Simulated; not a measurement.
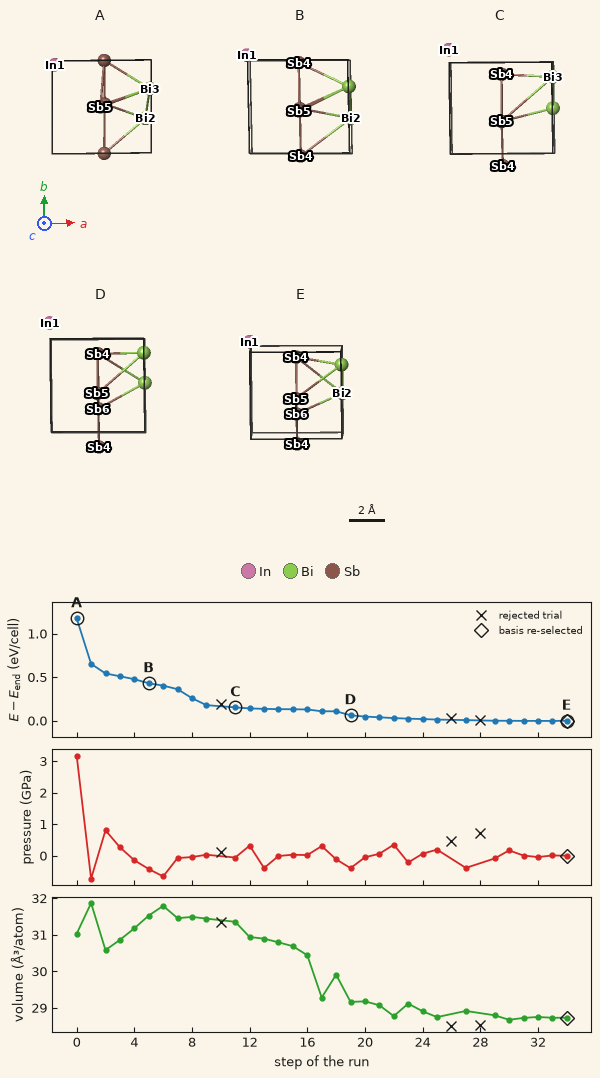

Frames of a relaxation of a crystal of InBi2Sb3 (built on the YB2Ru3-191 type type), marked on the history of the run. Style: ball-and-stick. Shown: the cell of the calculation, reduced to other axes, along the c axis. Lengths and directions refer to the drawn axes.

Case: shaken.

These are results of DFT, PBEsol, plane waves, PAW, not measurements. Settings: plane-wave cutoff 420 eV; k-point mesh 6 × 6 × 4; occupations fermi dirac; smearing width 0.05 eV; no spin polarisation; cell and atoms relaxed; force threshold 0.01 eV/Å; at most 120 steps.

Describe the path.

Answer. The largest moves relative to the cell, 1.40 Å, are those of Sb4 and Sb6. Sb6 goes roughly along [0 −2 1]. By element the largest moves are Sb 1.40 Å, In 0.98 Å, Bi 0.74 Å. The drawn cell changes as follows: a 5.677 → 5.224 Å (−8.0 %), b 6.116 → 5.721 Å (−6.5 %), c 6.160 → 6.437 Å (+4.5 %), α 60.6° → 63.6°, β 88.7° → 90.0°, γ 88.8° → 90.0°; the volume changes by −7.4 %. Among the contacts that change: Bi3–Sb6 5.686 → 3.580 Å, Bi2–Sb4 5.648 → 3.581 Å, Bi3–Sb6 (another image) 5.335 → 3.580 Å, Bi2–Sb4 (another image) 5.022 → 3.578 Å. Bond angles that change, for instance: Sb4–Sb6–Sb4 175.6° → 123.0°, Bi2–Sb6–Sb4 120.8° → 68.4°, Sb5–Sb4–Sb6 113.2° → 164.9°. The space group (tolerance 0.01 Å) goes from P1 (No. 1) to Amm2 (No. 38). The energy falls by 1.177 eV per cell of the calculation in 30 accepted moves (34 points after the start). The largest force component goes from 1.5 to 0.0046 eV/Å. The pressure goes from 3.18 to 0.00 GPa. The line search rejected the trial steps at points 10, 26, 28 of the run. The SCF was repeated once at an unchanged geometry on a basis and grid sized afresh for the cell, which shifted the energy by 2.2 meV per cell of the calculation at most. From step 0 to 5: In1 moves most (0.72 Å), volume +1.6 %, energy −0.746 eV per cell of the calculation. From step 5 to 11: Bi and Sb atoms move most (0.68 Å), volume −0.5 %, energy −0.277 eV per cell of the calculation. From step 11 to 19: Sb6 moves most (0.56 Å), volume −7.0 %, energy −90.7 meV per cell of the calculation. From step 19 to 34: Sb atoms move most (0.33 Å), volume −1.5 %, energy −62.9 meV per cell of the calculation.

| step | E − E(0), meV/atom | largest force component, eV/Å | pressure, GPa | volume, Å³/atom | note |
| --- | --- | --- | --- | --- | --- |
| 0 | 0.00 | 1.5299 | 3.18 | 31.031 |  |
| 1 | -87.13 | 0.3519 | -0.73 | 31.870 |  |
| 2 | -105.57 | 0.1391 | 0.81 | 30.583 |  |
| 3 | -110.94 | 0.0420 | 0.27 | 30.863 |  |
| 4 | -116.56 | 0.1304 | -0.14 | 31.179 |  |
| 5 | -124.37 | 0.1479 | -0.42 | 31.529 |  |
| 6 | -128.86 | 0.1326 | -0.66 | 31.794 |  |
| 7 | -135.70 | 0.1825 | -0.07 | 31.456 |  |
| 8 | -152.89 | 0.2012 | -0.04 | 31.492 |  |
| 9 | -166.25 | 0.2215 | 0.03 | 31.445 |  |
| 10 | -165.00 | 0.3428 | 0.12 | 31.366 | rejected |
| 11 | -170.52 | 0.0759 | -0.05 | 31.358 |  |
| 13 | -173.40 | 0.0552 | -0.39 | 30.897 |  |
| 14 | -173.93 | 0.0257 | -0.01 | 30.795 |  |
| 15 | -174.09 | 0.0286 | 0.04 | 30.689 |  |
| 16 | -174.55 | 0.0424 | 0.02 | 30.443 |  |
| 18 | -178.03 | 0.0883 | -0.11 | 29.911 |  |
| 19 | -185.64 | 0.1161 | -0.39 | 29.165 |  |
| 20 | -188.10 | 0.0985 | -0.05 | 29.180 |  |
| 21 | -189.51 | 0.0504 | 0.06 | 29.074 |  |
| 23 | -192.12 | 0.0457 | -0.21 | 29.119 |  |
| 24 | -192.89 | 0.0487 | 0.07 | 28.909 |  |
| 25 | -193.88 | 0.0421 | 0.20 | 28.749 |  |
| 26 | -191.16 | 0.1520 | 0.48 | 28.501 | rejected |
| 28 | -194.98 | 0.1198 | 0.72 | 28.528 | rejected |
| 29 | -196.11 | 0.0180 | -0.08 | 28.798 |  |
| 30 | -196.23 | 0.0686 | 0.17 | 28.676 |  |
| 31 | -196.36 | 0.0300 | 0.01 | 28.727 |  |
| 33 | -196.49 | 0.0045 | 0.01 | 28.731 |  |
| 34 | -196.13 | 0.0046 | 0.00 | 28.731 | same geometry, new basis |

Cost: the PBEsol relaxation behind this (6 atoms in its input) took 14 min (wall time) on 2 threads of Arm Neoverse V2, with a peak memory of 1 GiB. Launch command: `dft run input.yaml --threads 2 --pin off --max-ram 2211MiB --backend cpu --events-out ev --progress --plain --runs-dir out`. The host was shared, and the program was a development build.
